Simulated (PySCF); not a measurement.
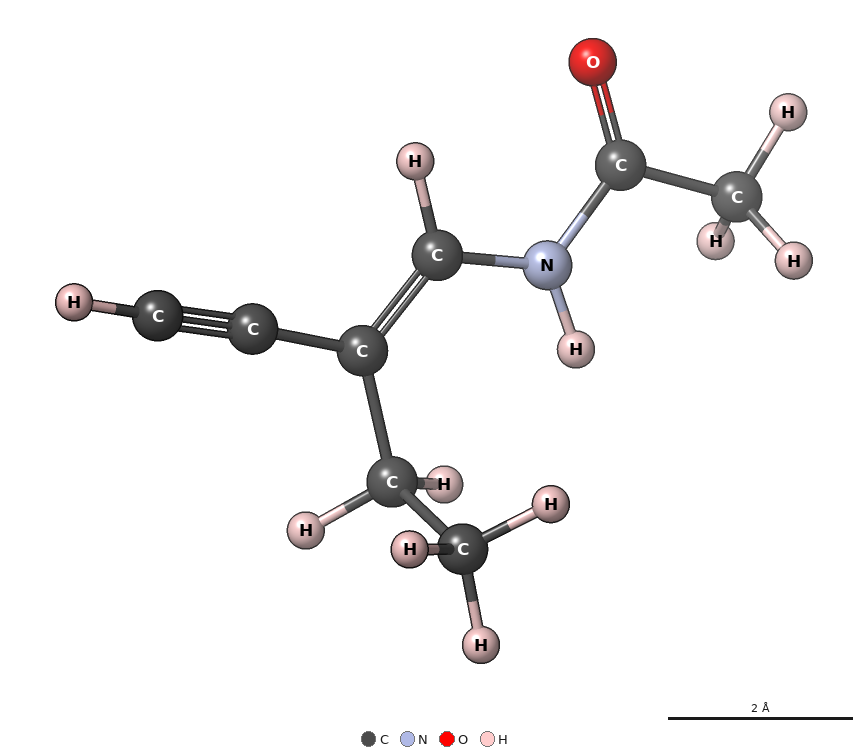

Distant atoms are faded towards the background colour. The geometry was computed by an optimisation with PBE0-D3(BJ)/def2-SVP. No frequency run is at hand to confirm it as a minimum. Masses are those of the most abundant isotopes; constants are for the rigid equilibrium geometry.

What kind of rotor is it, and what are its rotational constants in GHz?

Answer. An asymmetric top (C1): A = 2.20, B = 0.688, C = 0.548 GHz. Ray's parameter κ is −0.83, nearer the prolate limit.

Time and hardware: the PBE0-D3(BJ)/def2-SVP geometry optimisation behind this (21 atoms in its input) needed 2.2 min of wall time on one thread (processor not recorded).
